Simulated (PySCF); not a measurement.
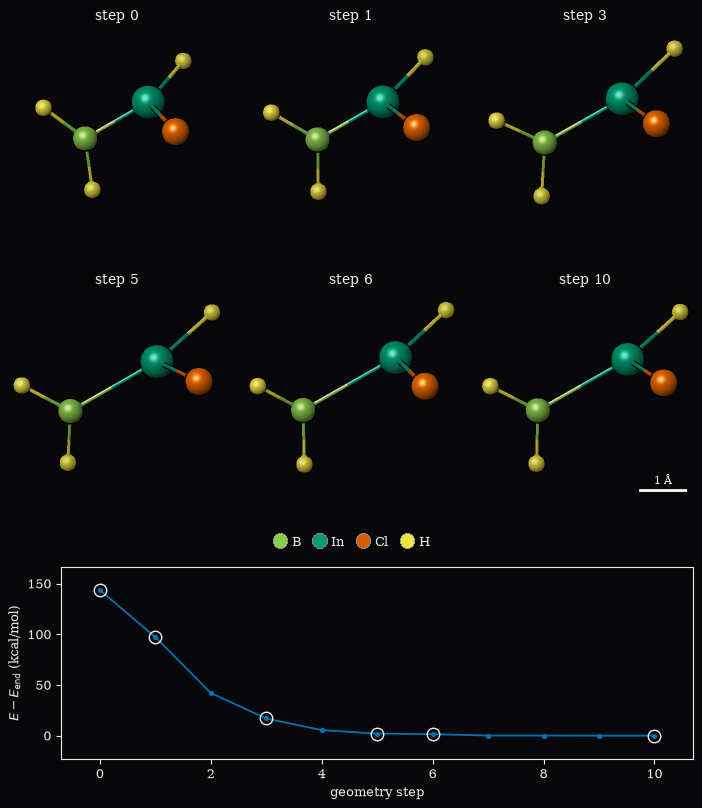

Frames of a relaxation of InBH3Cl, marked on the history of the run. A ball-and-stick model, seen from a free direction.

It is one of the separated reactants of a reaction.

Theory: PySCF, RKS PBE-D4/def2-SVP, density fitting. 

> What happens along the run?

Over 10 geometry steps the energy falls by 143.7 kcal/mol. An H atom moves most after the best rigid fit: 0.72 Å. Largest moves by element: H 0.72 Å, Cl 0.52 Å, B 0.38 Å, In 0.29 Å. Near-neighbour distances that change, for instance: B–In 1.581 → 2.245 Å, H–In 1.542 → 1.732 Å, B–H 1.190 → 1.215 Å, Cl–In 2.432 → 2.413 Å. Bond angles that change, for instance: Cl–In–H 129.6° → 109.8°, H–B–H 136.9° → 118.9°, B–In–H 133.7° → 146.9°. The run took 51 s on 2 threads of Intel Xeon @ 2.60GHz, on a shared host. From step 0 to 1: an H atom moves most (0.20 Å), energy −46.4 kcal/mol. From step 1 to 3: an H atom moves most (0.39 Å), energy −80.3 kcal/mol. From step 3 to 5: the Cl atom moves most (0.28 Å), energy −14.9 kcal/mol. From step 5 to 6: the Cl atom moves most (0.22 Å), energy −0.52 kcal/mol. From step 6 to 10: the Cl atom moves most (0.14 Å), energy −1.50 kcal/mol.
